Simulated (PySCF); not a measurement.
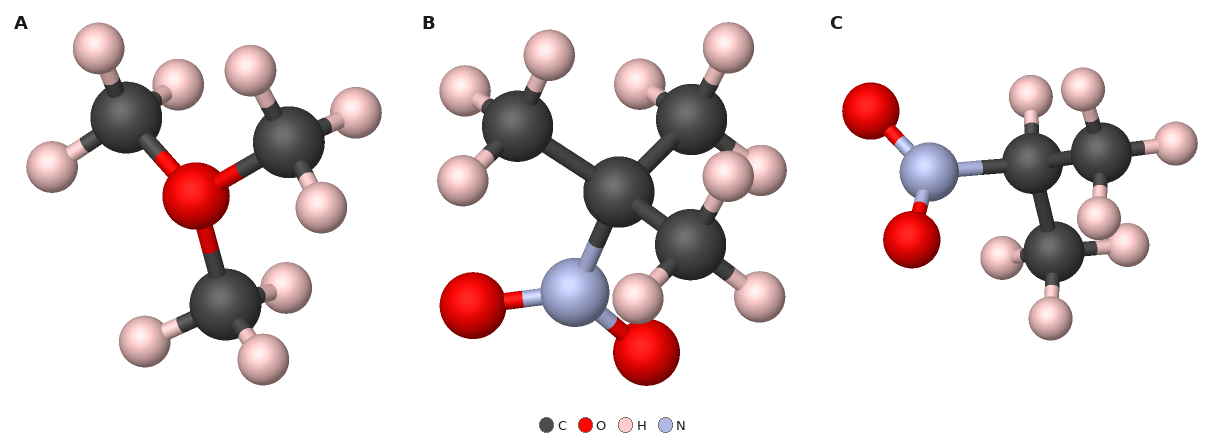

Figure made from data computed with PySCF.

**Match each picture to its SMILES.**
(1) C[O+](C)C
(2) CC(C)[N+](=O)[O-]
(3) CC(C)(C)[N+](=O)[O-]

A is (1), B is (3), C is (2).

Cost: 3 timed runs behind this (inputs of 13 to 16 atoms) took 20 s to 3.5 min of wall time each, on one thread of various Arm Neoverse and Intel Xeon processors. The hosts were shared with other jobs, which can slow a run.
